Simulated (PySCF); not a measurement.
# C$_{3}$H$_{7}$FOSi: spin–spin coupling calculation

- system: C$_{3}$H$_{7}$FOSi
- method: revPBE/aug-pcSseg-1 indirect spin-spin coupling, non-relativistic, gas phase (PySCF 2.14.0)

The run did not end well. The geometry comes from this level: GFN2-xTB, altered.

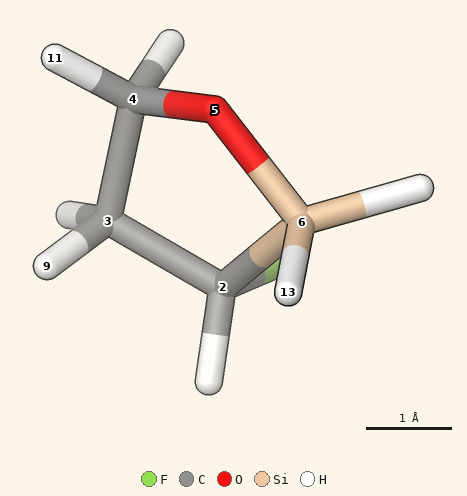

**Figure 1.** The structure (stick view, seen at a tilt; atoms are numbered from 1 in the order of the input). Bond lengths as drawn: C–C 1.57 to 1.58 Å, C–F 1.43 Å, C–H 1.12 to 1.13 Å, C–O 1.45 Å, C–Si 1.98 Å, H–Si 1.50 Å and O–Si 1.68 Å.

**Input**
```
{"job": {"kind": "j", "xc": "revPBE", "basis": "aug-pcSseg-1", "scf": {"max_cycle": 5}}, "charge": 0, "multiplicity": 1}
F      0.036237    -1.045386    -1.878362
C      0.073311    -1.089802    -0.445259
C     -1.133327    -0.270353     0.134367
C     -0.679023     1.237750     0.189989
O      0.716310     1.298413     0.596609
Si     1.633577    -0.054853     0.212423
H      0.002951    -2.180659    -0.182203
H     -2.057272    -0.391021    -0.491752
H     -1.339812    -0.637369     1.175866
H     -0.779949     1.713670    -0.827238
H     -1.279247     1.833093     0.932986
H      2.590369     0.212123    -0.909354
H      2.211353    -0.625105     1.473668
```

The first line tells a small driver script what to run in PySCF; the rest is the geometry in Å.

Run on 1 CPU thread, shared host.

Launch command:
```bash
OMP_NUM_THREADS=1 python <driver script> task.json out
```

**The program's output**
```
final grid: 105968 points
cycle   1  E = -582.7922146565  dE =  3.389e-01  |g| = 8.686e-01  |ddm| = 4.547e+00
cycle   2  E = -582.0366146306  dE =  7.556e-01  |g| = 2.119e+00  |ddm| = 6.016e+00
cycle   3  E = -582.9196048336  dE = -8.830e-01  |g| = 2.122e-01  |ddm| = 5.532e+00
cycle   4  E = -582.9264318838  dE = -6.827e-03  |g| = 1.381e-01  |ddm| = 5.003e-01
cycle   5  E = -582.9301486006  dE = -3.717e-03  |g| = 3.074e-02  |ddm| = 1.886e-01
SCF not converged, last energy = -582.9301486006
```

**Outcome**

```tsv
quantity	value
outcome	not converged
total energy	−582.930149 hartree
HOMO	−6.52 eV
LUMO	−0.91 eV
dipole moment	1.51 D
wall time	14 s
peak memory	0.66 GiB
```

Some settings of this run were drawn to be unusual or wrong. The run did not converge. At least one of its steps failed, so the values that rest on that step are not results.

Hardware used: one thread of Arm Neoverse V1. The machine was shared with other jobs.
